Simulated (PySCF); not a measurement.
NMR shielding calculation of C$_{4}$H$_{3}$F$_{3}$O$_{2}$

The run: NMR shielding calculation of C$_{4}$H$_{3}$F$_{3}$O$_{2}$. Method and program: GIAO X3LYP/IGLO-II NMR shielding, non-relativistic, gas phase (PySCF 2.14.0).

The geometry comes from this level: GFN2-xTB. It belongs to a series of runs on one base structure; here: X3LYP/IGLO-II; guess atom. Figures and captions count atoms from 1; the log counts them from 0 in places.

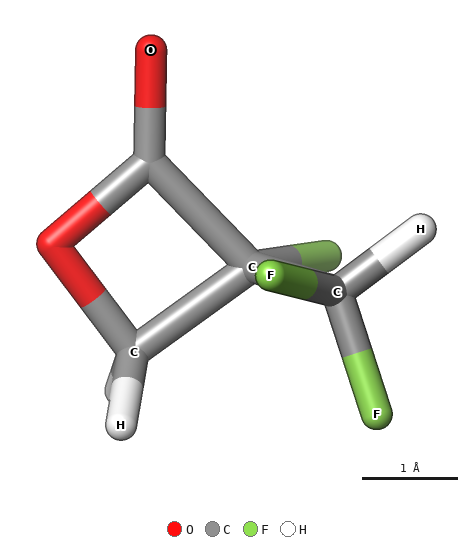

The input geometry (stick view, seen at a tilt). Bond lengths as drawn: C–C 1.53 to 1.56 Å, C–F 1.35 to 1.37 Å, C–H 1.09 to 1.10 Å and C–O 1.18 to 1.44 Å.

**The input**
```
{"job": {"kind": "nmr", "xc": "X3LYP", "basis": "IGLO-II", "pop": true, "scf": {"guess": "atom"}}, "charge": 0, "multiplicity": 1}
O      0.931224     2.217491     0.809522
C      0.922291     1.096250     0.443839
O      1.850029     0.353953    -0.186466
C      1.042913    -0.838216    -0.192361
C     -0.107824    -0.070023     0.481019
F     -0.457141    -0.512149     1.725980
C     -1.381287     0.132104    -0.342495
F     -1.868446    -1.057713    -0.756510
F     -1.101754     0.836969    -1.457436
H      1.481561    -1.623281     0.424111
H      0.850501    -1.191301    -1.205900
H     -2.160868     0.655231     0.230671
```

The first line tells a small driver script what to run in PySCF; the rest is the geometry in Å.

Run on 1 CPU thread, shared host.

Run as:
```bash
OMP_NUM_THREADS=1 python <driver script> task.json out
```

**Log**
```
final grid: 118176 points
cycle   1  E = -603.9229267342  dE =  2.398e+00  |g| = 1.173e+00  |ddm| = 3.081e+00
cycle   2  E = -603.6591347291  dE =  2.638e-01  |g| = 1.706e+00  |ddm| = 2.080e+00
cycle   3  E = -604.1152834707  dE = -4.561e-01  |g| = 3.982e-01  |ddm| = 1.452e+00
cycle   4  E = -604.1442484279  dE = -2.896e-02  |g| = 1.160e-01  |ddm| = 2.816e-01
cycle   5  E = -604.1460537851  dE = -1.805e-03  |g| = 5.182e-02  |ddm| = 8.598e-02
cycle   6  E = -604.1465323121  dE = -4.785e-04  |g| = 8.339e-03  |ddm| = 3.317e-02
cycle   7  E = -604.1465424850  dE = -1.017e-05  |g| = 3.526e-03  |ddm| = 5.787e-03
cycle   8  E = -604.1465445460  dE = -2.061e-06  |g| = 7.028e-04  |ddm| = 2.232e-03
cycle   9  E = -604.1465446182  dE = -7.219e-08  |g| = 2.612e-04  |ddm| = 6.058e-04
cycle  10  E = -604.1465446304  dE = -1.217e-08  |g| = 3.758e-05  |ddm| = 2.026e-04
cycle  11  E = -604.1465446306  dE = -2.115e-10  |g| = 2.236e-05  |ddm| = 4.229e-05
converged SCF energy = -604.1465446306

GIAO shielding tensors (ppm)
atom      isotropic    diamagn.    paramagn.     s11        s22        s33       span
  0 O      -94.837     399.317    -494.154   -313.888   -195.946    225.323    539.211
  1 C       18.818     255.041    -236.223    -85.463     59.647     82.270    167.733
  2 O       67.597     397.625    -330.029   -141.442    109.731    234.501    375.942
  3 C      115.370     248.679    -133.309     89.922    107.243    148.945     59.023
  4 C       72.464     245.058    -172.593     48.055     80.956     88.382     40.327
  5 F      364.895     470.294    -105.400    348.564    363.007    383.113     34.550
  6 C       64.351     236.012    -171.662     48.910     66.143     77.999     29.089
  7 F      315.550     471.639    -156.090    215.683    344.835    386.131    170.449
  8 F      318.023     472.879    -154.857    210.852    339.431    403.785    192.933
  9 H       27.941      29.934      -1.993     25.862     26.842     31.119      5.257
 10 H       27.658      30.262      -2.604     25.584     27.740     29.650      4.066
 11 H       25.960      27.762      -1.802     24.246     24.846     28.788      4.542
```

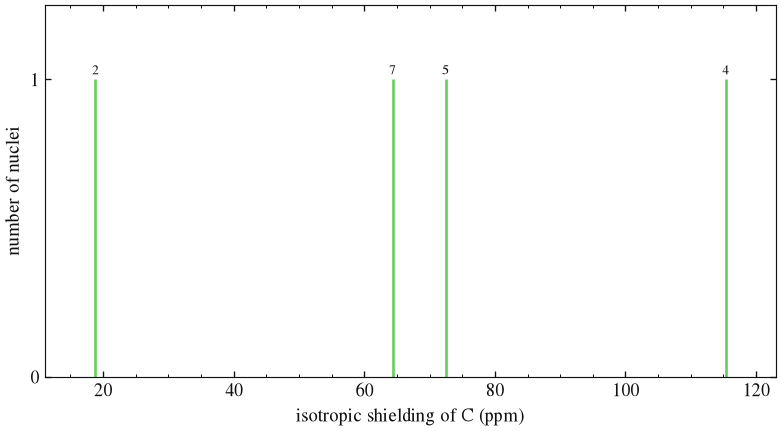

Isotropic shieldings of the carbon nuclei in this fixed geometry, labelled by atom number; shielding grows to the right, so chemical shift grows to the left. The least shielded is C2 (18.8 ppm), the most shielded C4 (115.4 ppm).

**Results in brief**

| quantity | value |
| --- | --- |
| outcome | converged |
| total energy | −604.146545 hartree |
| HOMO | −8.58 eV |
| LUMO | −1.11 eV |
| dipole moment | 2.60 D |
| isotropic shielding, O | −94.8 to 67.6 ppm |
| isotropic shielding, C | 18.8 to 115.4 ppm |
| isotropic shielding, F | 315.5 to 364.9 ppm |
| isotropic shielding, H | 26.0 to 27.9 ppm |
| wall time | 26 s |
| peak memory | 0.78 GiB |

**Remarks**

Settings chosen away from the usual ones: X3LYP/IGLO-II; guess atom.

Hardware used: one thread of Arm Neoverse V1. The machine was shared with other jobs.
